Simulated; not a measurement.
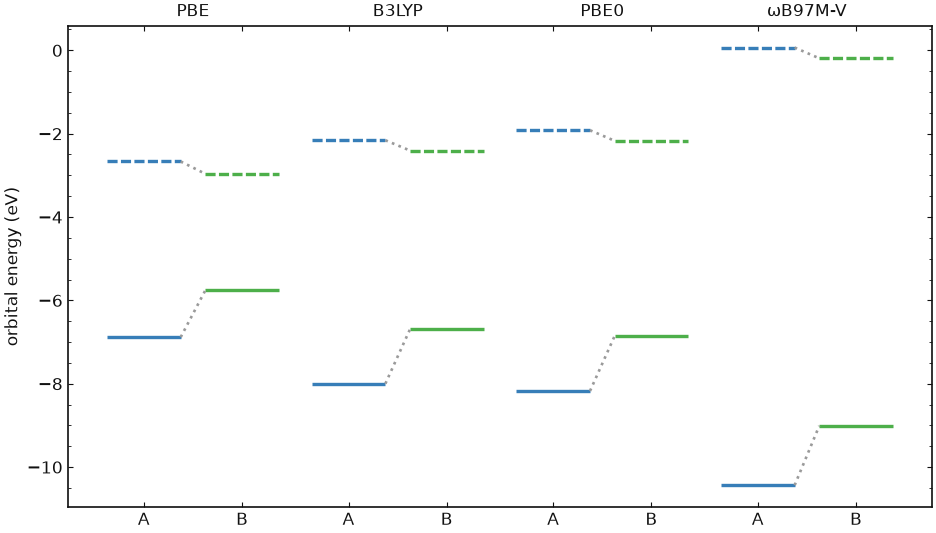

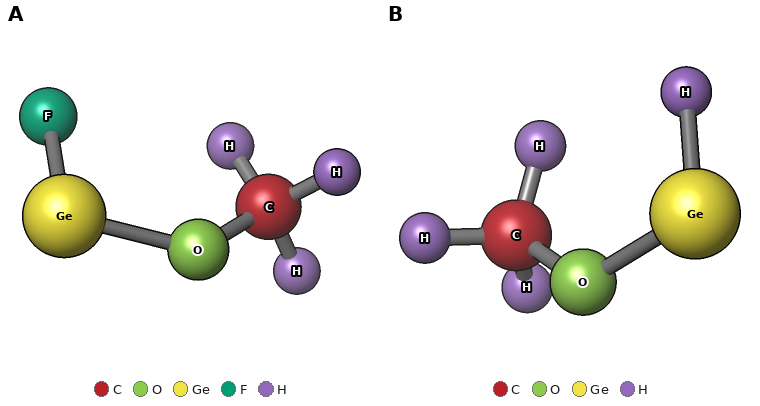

One change: A, CH₃FGeO (SMILES C[O][Ge][F]), becomes B, CH₄GeO (SMILES C[O][GeH]). F on Ge is replaced by H. HOMO (solid) and LUMO (dashed) computed in def2-TZVPP at PBE0-D4/def2-TZVP geometries, both minima by their frequencies, gas phase. Empty levels above zero depend strongly on the basis.

> What does the change do to HOMO and LUMO?

PBE: the HOMO rises by 1.12 eV, the LUMO falls by 0.30 eV, and the separation goes from 4.21 to 2.80 eV. B3LYP: the HOMO rises by 1.30 eV, the LUMO falls by 0.25 eV, and the separation goes from 5.84 to 4.29 eV. PBE0: the HOMO rises by 1.32 eV, the LUMO falls by 0.25 eV, and the separation goes from 6.26 to 4.69 eV. ωB97M-V: the HOMO rises by 1.42 eV, the LUMO falls by 0.26 eV, and the separation goes from 10.50 to 8.82 eV.

> Do the functionals agree on the effect?

They agree on the direction for both levels; the HOMO shift lies between 1.12 and 1.42 eV and the LUMO shift between −0.30 and −0.25 eV, while the separations themselves differ by up to 6.3 eV between functionals.

Note: one conformer of each flexible molecule.
